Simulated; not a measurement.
# A two-dimensional sheet of Nb₂N of the M2X type: a line through a two-coordinate scan, part 2 of 2

Aim: follow the energy of a two-dimensional sheet of Nb₂N of the M2X type (3 atoms in the cell) along one coordinate, thickness: height of Nb1 above Nb2, all heights scaled alike, with the other held at lattice constant a of the sheet (both vectors scaled alike) = 3.302 Å.

DFT PBE+D3(BJ), scalar-relativistic, plane waves, PAW. The steps go on from the part before.

**8. A further run, with the input changed**

input.yaml reads:

```yaml
crystal:
  lattice:
    - [1.74734245, 0.0, 0.0]
    - [-0.87367123, 1.51324295, 0.0]
    - [0.0, 0.0, 15.87531]
  atoms:
    - { symbol: Nb, position: [0.3333333333, 0.6666666667, 0.5377333333] }
    - { symbol: Nb, position: [0.6666666667, 0.3333333333, 0.4622666667] }
    - { symbol: "N", position: [0.0, 0.0, 0.5] }
  periodic: [true, true, false]
basis:
  ecutwfc: 420
kpoints:
  mp_grid: { grid: [15, 15, 1] }
hamiltonian:
  xc: pbe
  pseudopotentials: { kind: paw, paw: { folder: soft_1 } }
  dispersion: d3bj
scf:
  occupations: { method: gaussian, width: 0.1 }
  max_iter: 50
output:
  forces: true
  eigenvalues: true
  stress: true
```

The run is started by

```bash
$ dft run input.yaml --threads 1 --pin off --max-ram 3072MiB --backend cpu --events-out ev --progress --plain --runs-dir out
```

The log of the run (excerpt; [...] marks lines left out):

```text
Warning: crystal.periodic: the lattice vector that does not repeat stood 0.000° off the slab's normal, 15.875 Å along it as the deck builds it. The run solves the slab on a vector along the normal, 26.196 Å long, with every atom where it was (on the deck's vector they left 14.68 Å outside [...]
Warning: RAYON_NUM_THREADS=1 ignored (pool sized by the plan → 1); use --threads N
[...]
Pseudopotentials: kind: paw
Pseudopotential: Nb, paw, valence charge 13, recommended cutoff 420 eV (normal), <dir>
Pseudopotential: N, paw, valence charge 5, recommended cutoff 420 eV (normal), <dir>
Functional definition: PBE
[...]
Crystal: 3 atoms, lattice volume = 69.267 Å³
Basis set: ecut = 420 eV, 1269 PW (Γ), exchange–correlation on 24×24×360 points (8 copies of the dense FFT grid, shifted against one another)
Bands: 20, of which v1, the nominal top of the filled ones, is band 16 counted from 1 (15 counted from 0)
Symmetry: 12 space group operations
Space group: P-3m1 (ITA 164), of the structure as read, at distance tolerance 4.1e-5 Å
k-points: 27 of 225
[...]
SCF iter   1: F=—  HF=-9258.721431 eV  |F-HF|=—  |Δ(HF+E_count)|=         —  Δρ=3.84e-1  dr2=2.10e2  ethr=3.10e-3  ⟨swp⟩=42.9  Hψ=11026  notcnv=0
[...]
SCF iter  17: F=-9205.641369 eV  HF=-9205.641369 eV  |F-HF|=8.23e-9  |Δ(HF+E_count)|=   1.35e-7  Δρ=4.58e-6  dr2=1.67e-8  ethr=3.23e-10  ⟨swp⟩=79.9  Hψ=19925  notcnv=0
[...]
SCF converged after 17 iterations
Free energy (F): -9205.641369 eV
[...]
E sigma→0 (E₀):  -9205.639371 eV
Entropy (-TS):   -0.003996 eV (-1.332 meV/atom)
Fermi energy:    -4.061897 eV
[...]
--- Forces (eV/Å), atoms counted from 1 ---
  atom   1  Nb     0.00000000     0.00000000   324.86192101
  atom   2  Nb    -0.00000000    -0.00000000  -324.86192101
  atom   3  N      0.00000000     0.00000000     0.00000000
[...]
--- 2D stress c σ (N/m, compression-positive) ---
     3406.574511       0.000000       0.000000
        0.000000    3406.574511       0.000000
        0.000000       0.000000       0.000000
  P = ½ c Tr σ = 3406.5745 N/m
--- Band table (eV; the first three rows and the last of 27) ---
[... band rows left out ...]
[...]
  ° read free of the cell's end (the report's vacuum.weakly_bound_levels)
  °? not known for the slab's own: over its row's bound_up_to_ev there, or no deeper under its free states than its continued_xc_part_ev in size
```

Run time: 9.8 s. Hardware: 1 thread of Arm Neoverse V2, shared host; peak memory 0.33 GiB.

**9. Checking the result**

The program finished normally, with warnings (slab cell height set). It gives a largest force of 324.9 eV/Å, far from the sound run.

Lengths in ångström are taken as bohr, or scaled as if they were, so every distance is 0.53 of its value. The shortest distance in the input is 1.17 Å, between atoms 1 (Nb) and 3 (N).

The cure: remove the wrong conversion.

```tsv
run	ending	energy change	gap (eV)	force (eV/Å)	cycles	time
step 7	converged	0	0.00	1.61	9	7.7 s
altered	converged	+94.38 eV/atom	0.00	324.86	17	9.8 s
```

Changing the structure moves the energy by +94.38 eV/atom, and the largest force goes from 1.61 to 324.86 eV/Å. Cost: 17 SCF cycles against 9.

**10. Point (3.302 Å, 2.323 Å)**

input.yaml reads:

```yaml
crystal:
  lattice:
    - [3.302, 0.0, 0.0]
    - [-1.651, 2.8596158833, 0.0]
    - [0.0, 0.0, 30.0]
  atoms:
    - { symbol: Nb, position: [0.3333333333, 0.6666666667, 0.5387166667] }
    - { symbol: Nb, position: [0.6666666667, 0.3333333333, 0.4612833333] }
    - { symbol: "N", position: [0.0, 0.0, 0.5] }
  periodic: [true, true, false]
basis:
  ecutwfc: 420
kpoints:
  mp_grid: { grid: [15, 15, 1] }
hamiltonian:
  xc: pbe
  pseudopotentials: { kind: paw, paw: { folder: soft_1 } }
  dispersion: d3bj
scf:
  occupations: { method: gaussian, width: 0.1 }
output:
  forces: true
  stress: true
  eigenvalues: true
```

The run is started by

```bash
$ dft run input.yaml --threads 1 --pin off --max-ram 3072MiB --backend cpu --events-out ev --progress --plain --runs-dir out
```

The log of the run (excerpt; [...] marks lines left out):

```text
Warning: RAYON_NUM_THREADS=1 ignored (pool sized by the plan → 1); use --threads N
[...]
[... 4 set-up lines as earlier in the session ...]
[...]
Crystal: 3 atoms, lattice volume = 283.274 Å³
Basis set: ecut = 420 eV, 5633 PW (Γ), exchange–correlation on 48×48×432 points (8 copies of the dense FFT grid, shifted against one another)
Bands: 20, of which v1, the nominal top of the filled ones, is band 16 counted from 1 (15 counted from 0)
[... 2 set-up lines as earlier in the session ...]
k-points: 27 of 225
[...]
SCF iter   1: F=—  HF=-9493.160651 eV  |F-HF|=—  |Δ(HF+E_count)|=         —  Δρ=6.30e-2  dr2=2.02e1  ethr=3.10e-3  ⟨swp⟩=10.9  Hψ=3905  notcnv=0
[...]
SCF iter   9: F=-9488.676023 eV  HF=-9488.676023 eV  |F-HF|=3.38e-8  |Δ(HF+E_count)|=   1.83e-7  Δρ=2.39e-6  dr2=3.07e-8  ethr=3.23e-10  ⟨swp⟩=14.1  Hψ=3700  notcnv=0
[...]
SCF converged after 9 iterations
Free energy (F): -9488.676023 eV
[...]
E sigma→0 (E₀):  -9488.671298 eV
Entropy (-TS):   -0.009451 eV (-3.150 meV/atom)
Fermi energy:    -4.571504 eV
[...]
--- Forces (eV/Å), atoms counted from 1 ---
  atom   1  Nb    -0.00000000     0.00000000    -2.05668966
  atom   2  Nb     0.00000000    -0.00000000     2.05668966
  atom   3  N      0.00000000     0.00000000     0.00000000
[...]
--- 2D stress c σ (N/m, compression-positive) ---
      -15.213629       0.000000       0.000000
        0.000000     -15.213629       0.000000
        0.000000       0.000000       0.000000
  P = ½ c Tr σ = -15.2136 N/m
--- Band table (eV; the first three rows and the last of 27) ---
  k-point 0: bands = ["-60.2842", "-60.1898", "-36.6952", "-36.1219", "-36.1066", "-36.1066", "-36.0157", "-36.0157", "-20.3801", "-11.3301", "-10.2113", "-10.2113", "-6.1332", "-5.3509", "-5.3509", "-5.0287", "-4.9251", "-3.7329", "-3.7329", "-3.2046"]
[...]
```

Run time: 7.6 s. Hardware: 1 thread of Arm Neoverse V2, shared host; peak memory 0.49 GiB.

Read from this run: work function 4.57 eV.

**11. The run at (3.302 Å, 2.382 Å)**

input.yaml, as its differences from that of step 10:

```diff
@@ -6,4 +6,4 @@
   atoms:
-    - { symbol: Nb, position: [0.3333333333, 0.6666666667, 0.5387166667] }
-    - { symbol: Nb, position: [0.6666666667, 0.3333333333, 0.4612833333] }
+    - { symbol: Nb, position: [0.3333333333, 0.6666666667, 0.5397] }
+    - { symbol: Nb, position: [0.6666666667, 0.3333333333, 0.4603] }
     - { symbol: "N", position: [0.0, 0.0, 0.5] }
```

The run is started by

```bash
$ dft run input.yaml --threads 1 --pin off --max-ram 3072MiB --backend cpu --events-out ev --progress --plain --runs-dir out
```

The log of the run (excerpt; [...] marks lines left out):

```text
[...]
SCF converged after 9 iterations
Free energy (F): -9488.541664 eV
[...]
E sigma→0 (E₀):  -9488.537190 eV
Entropy (-TS):   -0.008947 eV (-2.982 meV/atom)
Fermi energy:    -4.580296 eV
[...]
--- Forces (eV/Å), atoms counted from 1 ---
  atom   1  Nb    -0.00000000     0.00000000    -2.49355209
  atom   2  Nb     0.00000000    -0.00000000     2.49355209
  atom   3  N      0.00000000     0.00000000     0.00000000
[...]
--- 2D stress c σ (N/m, compression-positive) ---
      -16.150544       0.000000       0.000000
        0.000000     -16.150544       0.000000
        0.000000       0.000000       0.000000
  P = ½ c Tr σ = -16.1505 N/m
--- Band table (eV; the first three rows and the last of 27) ---
  k-point 0: bands = ["-60.3230", "-60.2444", "-36.7063", "-36.1932", "-36.1330", "-36.1330", "-36.0581", "-36.0581", "-20.3232", "-11.2453", "-10.0284", "-10.0284", "-6.1996", "-5.2640", "-5.2640", "-5.0517", "-5.0317", "-3.7792", "-3.7792", "-3.2811"]
[...]
```

Wall time 7.7 s (1 thread of Arm Neoverse V2, shared host); peak memory 0.49 GiB.

This gives work function 4.58 eV.

**12. The run at (3.302 Å, 2.441 Å)**

input.yaml, as its differences from that of step 11:

```diff
@@ -6,4 +6,4 @@
   atoms:
-    - { symbol: Nb, position: [0.3333333333, 0.6666666667, 0.5397] }
-    - { symbol: Nb, position: [0.6666666667, 0.3333333333, 0.4603] }
+    - { symbol: Nb, position: [0.3333333333, 0.6666666667, 0.5406833333] }
+    - { symbol: Nb, position: [0.6666666667, 0.3333333333, 0.4593166667] }
     - { symbol: "N", position: [0.0, 0.0, 0.5] }
```

The run is started by

```bash
$ dft run input.yaml --threads 1 --pin off --max-ram 3072MiB --backend cpu --events-out ev --progress --plain --runs-dir out
```

The log of the run (excerpt; [...] marks lines left out):

```text
[...]
SCF converged after 9 iterations
Free energy (F): -9488.383131 eV
[...]
E sigma→0 (E₀):  -9488.377291 eV
Entropy (-TS):   -0.011679 eV (-3.893 meV/atom)
Fermi energy:    -4.590152 eV
[...]
--- Forces (eV/Å), atoms counted from 1 ---
  atom   1  Nb    -0.00000000     0.00000000    -2.86296300
  atom   2  Nb     0.00000000    -0.00000000     2.86296300
  atom   3  N      0.00000000     0.00000000     0.00000000
[...]
--- 2D stress c σ (N/m, compression-positive) ---
      -16.989186       0.000000       0.000000
       -0.000000     -16.989186       0.000000
        0.000000       0.000000       0.000000
  P = ½ c Tr σ = -16.9892 N/m
--- Band table (eV; the first three rows and the last of 27) ---
  k-point 0: bands = ["-60.3606", "-60.2952", "-36.7191", "-36.2613", "-36.1585", "-36.1585", "-36.0968", "-36.0968", "-20.2625", "-11.1592", "-9.8455", "-9.8455", "-6.2771", "-5.1864", "-5.1864", "-5.1466", "-5.0330", "-3.8140", "-3.8140", "-3.3638"]
[...]
```

Run time: 7.6 s. Hardware: 1 thread of Arm Neoverse V2, shared host; peak memory 0.49 GiB.

Read from this run: work function 4.59 eV.

**13. The line in numbers**

The summary covers parts 1 to 2.

| thickness: height of Nb1 above Nb2, all heights scaled alike (Å) | step | energy (meV/atom) | slope (meV/atom per Å) | work function of the top face (eV) |
| --- | --- | --- | --- | --- |
| 2.088 | 3 | 0 | 249 | 4.552 |
| 2.147 | 4 | 18 | 346 | 4.553 |
| 2.206 | 6 | 40 | 416 | 4.562 |
| 2.264 | 7 | 68 | 537 | 4.567 |
| 2.323 | 10 | 104 | 686 | 4.572 |
| 2.382 | 11 | 149 | 831 | 4.580 |
| 2.441 | 12 | 201 | 954 | 4.590 |

Energies count from the lowest point of the line. Slopes come from the forces (and the stress, where the cell changes), not from differences of energies.

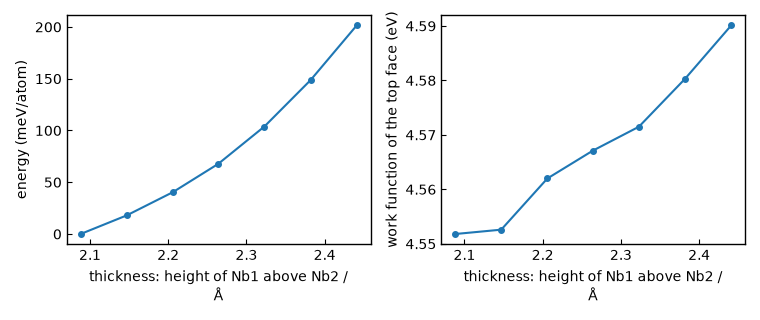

Energy and work function of the top face along the line.

```tsv
run	outcome
step 5, run with scf.algorithm direct_min (against step 4)	0.0 meV/atom
step 8, run with an altered structure (against step 7)	converged, 17 SCF cycles; not a sound result
```

What this shows: The energy is lowest at the end of the line, 2.088 Å, so the minimum along this coordinate may lie outside the range. The highest point computed, at 2.441 Å, lies 201 meV/atom above the lowest. This is one cut through a surface in two coordinates; the map's lowest point lies off it. The final runs have no spin polarisation, so no magnetic state was tried and one may lie lower.
